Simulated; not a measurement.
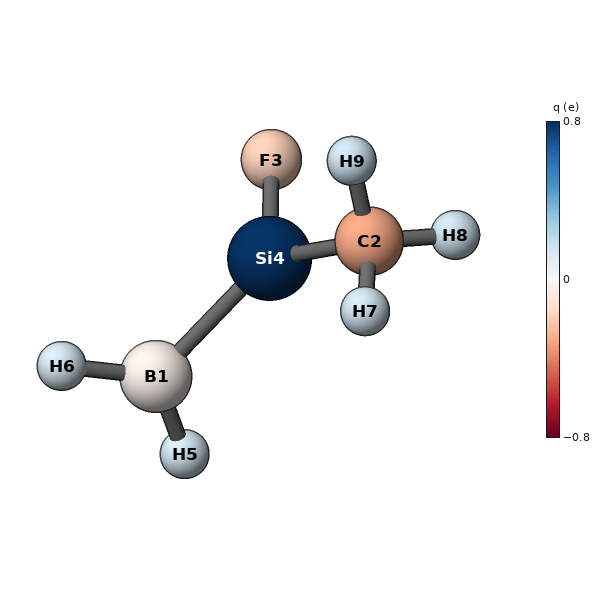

Atoms are coloured by their Mulliken charges. State: charge +1, singlet. The geometry was computed by an optimisation with PBE-D4/def2-SVP. No frequency run is at hand to confirm it as a minimum. Level of theory: RKS PBE-D4/def2-SVP.

**Which atom carries the highest charge (most positive or least negative)?**

Si4 (0.79 e).

**And the lowest?**

C2 (−0.31 e).

List the Mulliken charges.

```
atom  value (e)
  B1      −0.05
  C2      −0.31
  F3      −0.19
 Si4       0.79
  H5       0.14
  H6       0.14
  H7       0.15
  H8       0.17
  H9       0.17
```

Mulliken values depend strongly on the basis set and can even reverse the polarity of a bond.

Timing: the run behind this (9 atoms in its input) needed 19 s of wall time on 2 threads of Intel Xeon Platinum 8259CL. The host was shared with other jobs. The program was a development build.
